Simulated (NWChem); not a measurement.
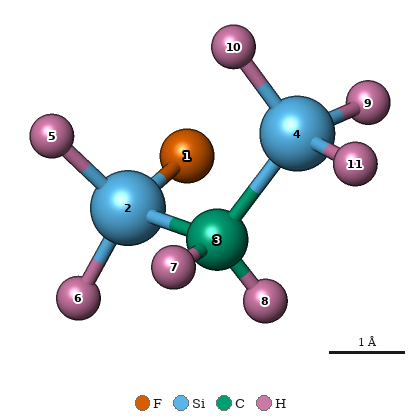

Fig. 1: The structure (ball-and-stick view, seen at a tilt; atoms are numbered from 1 in the order of the input).

**CH7FSi2: energy and gradient calculation**

CH7FSi2, computed with HF/STO-3G, RHF (NWChem 7.3.0).

The geometry comes from this level: PBE0-D4/def2-TZVP.

Log:
```
Northwest Computational Chemistry Package (NWChem) 7.3.0
             --------------------------------------------------------

           Job information
           ---------------

    nwchem branch   = 7.3.0
    use scalapack   = T
    input           = mol.nw
    prefix          = mol.
    data base       = ./mol.db
    status          = startup
    nproc           =        1

           Memory information
           ------------------

    heap     =     72089600 doubles =      550.0 Mbytes
    stack    =     72089597 doubles =      550.0 Mbytes
    global   =    144179200 doubles =     1100.0 Mbytes (distinct from heap & stack)
    total    =    288358397 doubles =     2200.0 Mbytes
    verify   = yes
    hardfail = no

           Directory information
           ---------------------

  0 permanent = .
  0 scratch   = .

                                NWChem Input Module
                                -------------------

 Scaling coordinates for geometry "geometry" by  1.889725989
 (inverse scale =  0.529177249)

                             Geometry "geometry" -> ""
                             -------------------------

 Output coordinates in angstroms (scale by  1.889725989 to convert to a.u.)

  No.       Tag          Charge          X              Y              Z
 ---- ---------------- ---------- -------------- -------------- --------------
    1 F                    9.0000    -1.62910000     1.66740000     0.20200000
    2 Si                  14.0000    -0.06920000     1.49840000     0.53440000
    3 C                    6.0000     0.34920000    -0.30590000     0.60550000
    4 Si                  14.0000    -0.15720000    -1.30690000    -0.89970000
    5 H                    1.0000     0.69400000     2.17290000    -0.54500000
    6 H                    1.0000     0.17570000     2.17750000     1.83140000
    7 H                    1.0000     1.43710000    -0.38520000     0.72260000
    8 H                    1.0000    -0.10130000    -0.75110000     1.49890000
    9 H                    1.0000    -1.63640000    -1.38840000    -0.99570000
   10 H                    1.0000     0.36990000    -0.66570000    -2.13410000
   11 H                    1.0000     0.39260000    -2.68600000    -0.81220000

      Atomic Mass
      -----------

      F                 18.998400
      Si                27.976930
      C                 12.000000
      H                  1.007825

 Effective nuclear repulsion energy (a.u.)     223.3244974525

            Nuclear Dipole moment (a.u.)
            ----------------------------
        X                 Y               Z
 ---------------- ---------------- ----------------
   -27.2209359477    27.0725924576    -0.1838703387

            XYZ format geometry
            -------------------
    11
 geometry
 F                    -1.62910000     1.66740000     0.20200000
 Si                   -0.06920000     1.49840000     0.53440000
 C                     0.34920000    -0.30590000     0.60550000
 Si                   -0.15720000    -1.30690000    -0.89970000
 H                     0.69400000     2.17290000    -0.54500000
 H                     0.17570000     2.17750000     1.83140000
 H                     1.43710000    -0.38520000     0.72260000
 H                    -0.10130000    -0.75110000     1.49890000
 H                    -1.63640000    -1.38840000    -0.99570000
 H                     0.36990000    -0.66570000    -2.13410000
 H                     0.39260000    -2.68600000    -0.81220000

 ==============================================================================
                                internuclear distances
 ------------------------------------------------------------------------------
       center one      |      center two      | atomic units |  angstroms
 ------------------------------------------------------------------------------
    2 Si               |   1 F                |     3.03084  |     1.60385
    3 C                |   2 Si               |     3.50268  |     1.85354
    4 Si               |   3 C                |     3.54749  |     1.87725
    5 H                |   2 Si               |     2.80453  |     1.48409
    6 H                |   2 Si               |     2.80506  |     1.48437
    7 H                |   3 C                |     2.07313  |     1.09705
    8 H                |   3 C                |     2.06950  |     1.09513
    9 H                |   4 Si               |     2.80539  |     1.48455
   10 H                |   4 Si               |     2.81100  |     1.48752
   11 H                |   4 Si               |     2.81046  |     1.48723
 ------------------------------------------------------------------------------
                         number of included internuclear distances:         10
 ==============================================================================

 ==============================================================================
                                 internuclear angles
 ------------------------------------------------------------------------------
        center 1       |       center 2       |       center 3       |  degrees
 ------------------------------------------------------------------------------
    1 F                |   2 Si               |   3 C                |   109.27
    1 F                |   2 Si               |   5 H                |   107.55
    1 F                |   2 Si               |   6 H                |   107.06
    3 C                |   2 Si               |   5 H                |   110.75
    3 C                |   2 Si               |   6 H                |   112.00
    5 H                |   2 Si               |   6 H                |   110.04
    2 Si               |   3 C                |   4 Si               |   115.30
    2 Si               |   3 C                |   7 H                |   107.36
    2 Si               |   3 C                |   8 H                |   109.52
    4 Si               |   3 C                |   7 H                |   108.33
    4 Si               |   3 C                |   8 H                |   109.05
    7 H                |   3 C                |   8 H                |   106.95
    3 C                |   4 Si               |   9 H                |   110.48
    3 C                |   4 Si               |  10 H                |   109.87
    3 C                |   4 Si               |  11 H                |   110.34
    9 H                |   4 Si               |  10 H                |   108.85
    9 H                |   4 Si               |  11 H                |   108.74
   10 H                |   4 Si               |  11 H                |   108.51
 ------------------------------------------------------------------------------
                            number of included internuclear angles:         18
 ==============================================================================

 Summary of "ao basis" -> "" (spherical)
 ------------------------------------------------------------------------------
       Tag                 Description            Shells   Functions and Types
 ---------------- ------------------------------  ------  ---------------------
 *                           STO-3G                   on all atoms

                      Basis "ao basis" -> "ao basis" (spherical)
                      -----
  [basis functions not shown]

 Summary of "ao basis" -> "ao basis" (spherical)
 ------------------------------------------------------------------------------
       Tag                 Description            Shells   Functions and Types
 ---------------- ------------------------------  ------  ---------------------
 F                           STO-3G                  3        5   2s1p
 Si                          STO-3G                  5        9   3s2p
 C                           STO-3G                  3        5   2s1p
 H                           STO-3G                  1        1   1s

                                 NWChem SCF Module
                                 -----------------

  ao basis        = "ao basis"
  functions       =    35
  atoms           =    11
  closed shells   =    25
  open shells     =     0
  charge          =   0.00
  wavefunction    = RHF
  input vectors   = atomic
  output vectors  = ./mol.movecs
  use symmetry    = F
  symmetry adapt  = F

 Summary of "ao basis" -> "ao basis" (spherical)
 ------------------------------------------------------------------------------
       Tag                 Description            Shells   Functions and Types
 ---------------- ------------------------------  ------  ---------------------
 F                           STO-3G                  3        5   2s1p
 Si                          STO-3G                  5        9   3s2p
 C                           STO-3G                  3        5   2s1p
 H                           STO-3G                  1        1   1s

 Forming initial guess at       0.0s

      Superposition of Atomic Density Guess
      -------------------------------------

 Sum of atomic energies:        -709.34767500

      Non-variational initial energy
      ------------------------------

 Total energy =    -709.243839
 1-e energy   =   -1439.220198
 2-e energy   =     506.651862
 HOMO         =      -0.167810
 LUMO         =       0.425481

 Starting SCF solution at       0.1s

 ----------------------------------------------
         Quadratically convergent ROHF

 Convergence threshold     :          1.000E-08
 Maximum no. of iterations :           80
 Final Fock-matrix accuracy:          1.000E-10
 ----------------------------------------------

              iter       energy          gnorm     gmax       time
             ----- ------------------- --------- --------- --------
                 1     -710.7000787156  6.87D-01  2.17D-01      0.2
                 2     -710.7582215333  1.49D-01  4.80D-02      0.4
                 3     -710.7609445526  8.40D-03  2.64D-03      0.8
                 4     -710.7609540782  6.43D-05  2.39D-05      1.2
                 5     -710.7609540788  7.70D-10  2.37D-10      2.2

       Final RHF  results
       ------------------

         Total SCF energy =   -710.760954078775
      One-electron energy =  -1435.510437845330
      Two-electron energy =    501.424986314065
 Nuclear repulsion energy =    223.324497452490

        Time for solution =      2.1s

             Final eigenvalues
             -----------------

              1
    1  -68.0201
    2  -67.9791
    3  -25.8147
    4  -10.9637
    5   -5.9994
    6   -5.9602
    7   -4.0257
    8   -4.0244
    9   -4.0243
   10   -3.9856
   11   -3.9855
   12   -3.9854
   13   -1.4280
   14   -0.9009
   15   -0.6739
   16   -0.6440
   17   -0.5383
   18   -0.5008
   19   -0.4773
   20   -0.4426
   21   -0.4240
   22   -0.4109
   23   -0.3998
   24   -0.3717
   25   -0.3499
   26    0.4652
   27    0.5158
   28    0.5222
   29    0.5301
   30    0.5490
   31    0.5530
   32    0.5752
   33    0.6219
   34    0.7461
   35    0.7545

 center of mass
 --------------
 x =  -0.63827454 y =   0.63978064 z =   0.00896965

 moments of inertia (a.u.)
 ------------------
         793.540348781303         131.732179073571          -2.571580638576
         131.732179073571         343.244543062638        -234.824142786711
          -2.571580638576        -234.824142786711         790.157560770603

  Mulliken analysis of the total density
  --------------------------------------

    Atom       Charge   Shell Charges
 -----------   ------   -------------------------------------------------------
    1 F    9     9.34   2.00  1.96  5.39
    2 Si  14    13.12   2.00  1.99  5.89  1.14  2.10
    3 C    6     6.48   1.99  1.28  3.21
    4 Si  14    13.32   2.00  1.99  5.89  1.18  2.25
    5 H    1     1.17   1.17
    6 H    1     1.17   1.17
    7 H    1     0.96   0.96
    8 H    1     0.95   0.95
    9 H    1     1.16   1.16
   10 H    1     1.16   1.16
   11 H    1     1.16   1.16

       Multipole analysis of the density wrt the origin
       ------------------------------------------------

     L   x y z        total         open         nuclear
     -   - - -        -----         ----         -------
     0   0 0 0     -0.000000      0.000000     50.000000

     1   1 0 0      0.446651      0.000000    -27.220936
     1   0 1 0     -0.136378      0.000000     27.072592
     1   0 0 1      0.165516      0.000000     -0.183870

     2   2 0 0    -29.372516      0.000000    109.228652
     2   1 1 0      1.423153      0.000000    -75.989719
     2   1 0 1     -0.000158      0.000000      4.001449
     2   0 2 0    -28.664382      0.000000    359.567087
     2   0 1 1     -0.093187      0.000000    128.472689
     2   0 0 2    -27.758369      0.000000    108.999592

                              NWChem Gradients Module
                              -----------------------

  wavefunction    =   RHF

                         RHF ENERGY GRADIENTS

    atom               coordinates                        gradient
                 x          y          z           x          y          z
   1 F      -3.078553   3.150929   0.381725    0.015187  -0.001542   0.003790
   2 Si     -0.130769   2.831565   1.009870   -0.027941  -0.028847  -0.007371
   3 C       0.659892  -0.578067   1.144229   -0.008305   0.007938  -0.002530
   4 Si     -0.297065  -2.469683  -1.700186    0.005886   0.015297   0.021531
   5 H       1.311470   4.106186  -1.029901    0.013951   0.014125  -0.023653
   6 H       0.332025   4.114878   3.460844    0.002049   0.014601   0.027096
   7 H       2.715725  -0.727922   1.365516    0.013263   0.001331  -0.000553
   8 H      -0.191429  -1.419373   2.832510   -0.006338  -0.004536   0.009384
   9 H      -3.092348  -2.623696  -1.881600   -0.032360  -0.001986  -0.001874
  10 H       0.699010  -1.257991  -4.032864    0.012146   0.014471  -0.027700
  11 H       0.741906  -5.075804  -1.534835    0.012460  -0.030853   0.001880

                 ----------------------------------------
                 |  Time  |  1-e(secs)   |  2-e(secs)   |
                 ----------------------------------------
                 |  CPU   |       0.00   |       0.42   |
                 ----------------------------------------
                 |  WALL  |       0.00   |       0.42   |
                 ----------------------------------------

 Task  times  cpu:        2.6s     wall:        2.6s
 Total times  cpu:        2.6s     wall:        2.6s
```

The run was set up as follows.

The input:
```
start mol
memory total 2200 mb

geometry noautosym nocenter noautoz
 F       -1.629100       1.667400       0.202000
 Si      -0.069200       1.498400       0.534400
 C        0.349200      -0.305900       0.605500
 Si      -0.157200      -1.306900      -0.899700
 H        0.694000       2.172900      -0.545000
 H        0.175700       2.177500       1.831400
 H        1.437100      -0.385200       0.722600
 H       -0.101300      -0.751100       1.498900
 H       -1.636400      -1.388400      -0.995700
 H        0.369900      -0.665700      -2.134100
 H        0.392600      -2.686000      -0.812200
end

basis spherical bse
 * library STO-3G
end

scf
 thresh 1e-08
 maxiter 80
 noprint "final vectors analysis"
end

task scf gradient
```

Launched with:
```bash
nwchem mol.nw > mol.out
```

Results in brief:

| quantity | value |
| --- | --- |
| outcome | converged |
| total energy | −710.760954 hartree |
| basis functions | 35 |
| largest force | 2.100 eV/Å |
| dipole moment | 1.26 D |
| hardware | 1 thread of Intel Xeon (Sapphire Rapids), 16 GiB of memory available, shared host |
| wall time | 3.3 s |
| peak memory | 0.099 GiB |
